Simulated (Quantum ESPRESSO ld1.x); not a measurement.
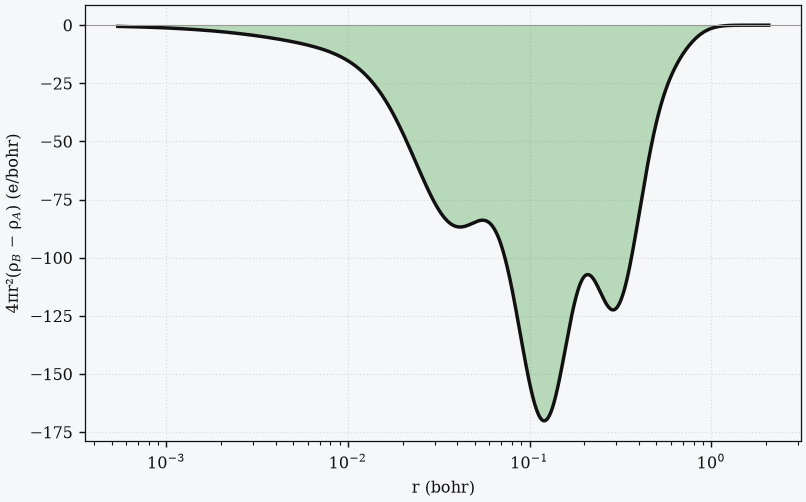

Two charge states of neptunium were computed: Np²⁹⁺ in [Kr] 4d10 4f14 5s2 5p2 (open shells shared over both j by 2j + 1); Np⁸⁶⁺ in [He] 2s2 2p3 (open shells shared over both j by 2j + 1). Level of theory: Dirac Kohn-Sham, LDA (Slater exchange, Perdew-Zunger correlation), spin-unpolarised, spherical densities, point nucleus. Computed with Quantum ESPRESSO ld1.x 7.5.

The plot shows the radial density of run B less that of run A; on the logarithmic r axis, areas aren't charges.

Question: Which run is A and which is B? Where does the charge move?

Answer: A is Np²⁹⁺ in [Kr] 4d10 4f14 5s2 5p2 (open shells shared over both j by 2j + 1); B is Np⁸⁶⁺ in [He] 2s2 2p3 (open shells shared over both j by 2j + 1). B holds hardly more charge than A anywhere and 57 electrons fewer where it is negative (most at r = 0.12 bohr), a net change of −57. The energy of B less that of A is 351.6 keV.

Cost: of two timed runs behind this, the shorter took 1.2 s of wall time and the longer 1.5 s, on one thread (processor not recorded).
